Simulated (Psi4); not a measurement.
**C5H10 (SMILES C=CCCC) at MP3/6-31G(d) (spherical functions)**

Aim: the energy change on altering one bond length of C5H10 at MP3/6-31G* (spherical functions), from 2 runs. 

Program for the calculation: Psi4 1.11.

### Step 1. The molecule

C5H10: 15 atoms, total charge 0, spin state singlet. SMILES: `C=CCCC`. The shape is that of a PBE0-D4/def2-TZVP optimisation. This is one conformer, not always the lowest.

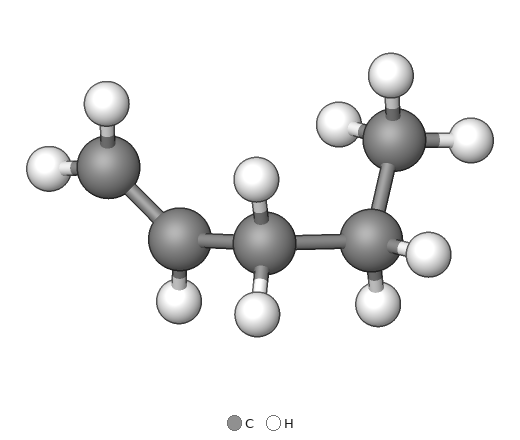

Viewed from a chosen angle; carbon grey, hydrogen white.

### Step 2. A single-point energy at MP3/6-31G(d) (spherical functions)

job.py reads:

```python
import psi4

psi4.set_memory('1600 MB')
psi4.set_num_threads(1)
psi4.core.set_output_file('output.dat', False)

mol = psi4.geometry("""
0 1
C     -0.465800     1.494900     1.641300
C     -0.106700     0.249500     1.363600
C      0.933300    -0.151100     0.371600
C      0.382800    -1.036500    -0.747200
C     -0.616700    -0.321100    -1.638900
H     -1.232300     1.716600     2.374900
H      0.000400     2.340800     1.144800
H     -0.605200    -0.569000     1.882700
H      1.728400    -0.698400     0.892300
H      1.394800     0.744600    -0.058300
H      1.219900    -1.402800    -1.349900
H     -0.084500    -1.923400    -0.303900
H     -0.157700     0.545800    -2.123100
H     -1.472200     0.041100    -1.064100
H     -0.992400    -0.981000    -2.424100
symmetry c1
""")

psi4.set_options({
    'puream': True,
    'e_convergence': 1e-09,
    'd_convergence': 1e-08,
    'scf_type': 'pk',
    'num_frozen_docc': 5,
    'mp_type': 'conv',
})

e_tot = psi4.energy("mp3/6-31G*")
print(f'mp3/6-31G* energy: {e_tot:.10f} Eh')
```

Launch:

```sh
$ python job.py
```

output.dat:

```text
[...]
  Running in c1 symmetry.
[...]
  Nuclear repulsion =  174.111530566750531
[...]
  Multiplicity = 1
[...]
  Nalpha       = 20
  Nbeta        = 20
[...]
    Number of basis functions: 90
[...]
   @RHF iter   1:  -195.01668074237892   -8.39292e-01   4.63620e-03 DIIS/ADIIS
[...]
   @RHF iter  12:  -195.13874676396091   -1.47793e-12   3.50708e-09 DIIS
[...]
    Orbital Energies [Eh]
    ---------------------
    Doubly Occupied:
       1A    -11.225369     2A    -11.218298     3A    -11.216497
       4A    -11.213404     5A    -11.204206     6A     -1.089022
       7A     -1.017086     8A     -0.922908     9A     -0.810771
      10A     -0.749629    11A     -0.632085    12A     -0.621728
      13A     -0.601145    14A     -0.560819    15A     -0.537156
      16A     -0.497100    17A     -0.485856    18A     -0.470925
      19A     -0.462266    20A     -0.354218
[...]
  @RHF Final Energy:  -195.13874676396091
   => Energetics <=
    Nuclear Repulsion Energy =            174.1115305667505311
    One-Electron Energy =                -606.7195780631770958
    Two-Electron Energy =                 237.4693007324656833
    Total Energy =                       -195.1387467639609099
[...]
 Multipole Moments:
 ------------------------------------------------------------------------------------
     Multipole            Electronic (a.u.)      Nuclear  (a.u.)        Total (a.u.)
 ------------------------------------------------------------------------------------
 L = 1.  Multiply by 2.5417464519 to convert [e a0] to [Debye]
 Dipole X            :          0.4132142           -0.3648838            0.0483304
 Dipole Y            :          0.4263011           -0.5274200           -0.1011190
 Dipole Z            :          2.3805328           -2.4155692           -0.0350364
 Magnitude           :                                                    0.1174241
[...]
	SCS-MP2 Total Energy (a.u.)        :  -195.77755812177111
	SOS-MP2 Total Energy (a.u.)        :  -195.77622895152626
[...]
	SOS-PI-MP2 Total Energy (a.u.)     :  -195.82526604287744
[...]
	MP2 Total Energy (a.u.)            :  -195.78021646226085
[...]
	SCS-MP3 Total Energy (a.u.)        :  -195.79003241455155
[...]
	MP3 Total Energy (a.u.)            :  -195.83011363338267
[...]
```

On the terminal:

```text
mp3/6-31G* energy: -195.8301136334 Eh
```

It took 12 s on 1 thread of Intel Xeon Platinum 8259CL at 2.50GHz (Skylake/Cascade Lake), shared host; peak memory 0.6 GiB.

### Step 3. The distorted shape at the same level

c5h10.xyz reads:

```xyz
15
C5H10
C     -0.519669     1.681723     1.682958
C     -0.106700     0.249500     1.363600
C      0.933300    -0.151100     0.371600
C      0.382800    -1.036500    -0.747200
C     -0.616700    -0.321100    -1.638900
H     -1.286169     1.903423     2.416558
H     -0.053469     2.527623     1.186458
H     -0.605200    -0.569000     1.882700
H      1.728400    -0.698400     0.892300
H      1.394800     0.744600    -0.058300
H      1.219900    -1.402800    -1.349900
H     -0.084500    -1.923400    -0.303900
H     -0.157700     0.545800    -2.123100
H     -1.472200     0.041100    -1.064100
H     -0.992400    -0.981000    -2.424100
```

run_ase.py reads:

```python
import numpy as np
from ase.calculators.psi4 import Psi4
from ase.io import read

atoms = read('c5h10.xyz')
calc = Psi4(atoms=atoms, method='mp3', basis='6-31G*', memory='1600MB', num_threads=1, charge=0, multiplicity=1, label='calc', reference='rhf')
calc.psi4.set_options({'puream': True, 'e_convergence': 1e-09, 'd_convergence': 1e-08, 'scf_type': 'pk', 'num_frozen_docc': 5, 'mp_type': 'conv'})
atoms.calc = calc

print(f'energy: {atoms.get_potential_energy():.6f} eV')
```

Launch:

```sh
$ python run_ase.py
```

calc.dat:

```text
[...]
  Running in c1 symmetry.
[...]
  Nuclear repulsion =  170.407540140234090
[...]
  Multiplicity = 1
[...]
  Nalpha       = 20
  Nbeta        = 20
[...]
    Number of basis functions: 90
[...]
   @RHF iter   1:  -194.98874272904712   -1.13408e+00   4.33790e-03 DIIS/ADIIS
[...]
   @RHF iter  12:  -195.09962274343113   -9.80549e-12   7.79084e-09 DIIS
[...]
    Orbital Energies [Eh]
    ---------------------
    Doubly Occupied:
       1A    -11.257937     2A    -11.242224     3A    -11.223302
       4A    -11.218889     5A    -11.204423     6A     -1.081053
       7A     -0.989473     8A     -0.911931     9A     -0.817682
      10A     -0.756533    11A     -0.621008    12A     -0.616993
      13A     -0.596413    14A     -0.555673    15A     -0.531782
      16A     -0.506574    17A     -0.485887    18A     -0.469702
      19A     -0.468794    20A     -0.314838
[...]
  @RHF Final Energy:  -195.09962274343113
   => Energetics <=
    Nuclear Repulsion Energy =            170.4075401402340901
    One-Electron Energy =                -599.2720999698972264
    Two-Electron Energy =                 233.7649370862319813
    Total Energy =                       -195.0996227434311265
[...]
 Multipole Moments:
 ------------------------------------------------------------------------------------
     Multipole            Electronic (a.u.)      Nuclear  (a.u.)        Total (a.u.)
 ------------------------------------------------------------------------------------
 L = 1.  Multiply by 2.5417464519 to convert [e a0] to [Debye]
 Dipole X            :          0.4406667           -0.3648838            0.0757829
 Dipole Y            :          0.3842145           -0.5274200           -0.1432055
 Dipole Z            :          2.3503171           -2.4155692           -0.0652521
 Magnitude           :                                                    0.1746674
[...]
	SCS-MP2 Total Energy (a.u.)        :  -195.75095658906284
	SOS-MP2 Total Energy (a.u.)        :  -195.74984606934774
[...]
	SOS-PI-MP2 Total Energy (a.u.)     :  -195.79986324826439
[...]
	MP2 Total Energy (a.u.)            :  -195.75317762849303
[...]
	SCS-MP3 Total Energy (a.u.)        :  -195.76280549227340
[...]
	MP3 Total Energy (a.u.)            :  -195.80057324133526
[...]
```

The script printed:

```text
energy: -5328.004982 eV
```

Wall time 12 s (1 thread of Intel Xeon Platinum 8259CL at 2.50GHz (Skylake/Cascade Lake), shared host); peak memory 0.6 GiB.

### Step 4. Results

At MP3/6-31G* (spherical functions), 5 core orbitals frozen:

| quantity | value |
| --- | --- |
| first shape: total energy | -195.83011 Eh |
| first shape: HOMO energy (Hartree–Fock orbitals) | -9.64 eV |
| first shape: LUMO energy (Hartree–Fock orbitals) | 5.05 eV |
| first shape: HOMO–LUMO gap (Hartree–Fock orbitals) | 14.69 eV |
| first shape: correlation energy (5 core orbitals frozen) | -691.4 mEh |
| distorted shape: total energy | -195.80057 Eh |
| distorted shape: HOMO energy (Hartree–Fock orbitals) | -8.57 eV |
| distorted shape: LUMO energy (Hartree–Fock orbitals) | 3.90 eV |
| distorted shape: HOMO–LUMO gap (Hartree–Fock orbitals) | 12.47 eV |
| distorted shape: correlation energy (5 core orbitals frozen) | -701.0 mEh |
| energy change with the C1–C2 bond stretched from 1.326 to 1.524 Å | 0.804 eV |

In words: With the C1–C2 bond stretched from 1.326 to 1.524 Å the energy rises by 0.80 eV (18.5 kcal/mol). The first shape isn't relaxed at this level, so the change isn't measured from a minimum.
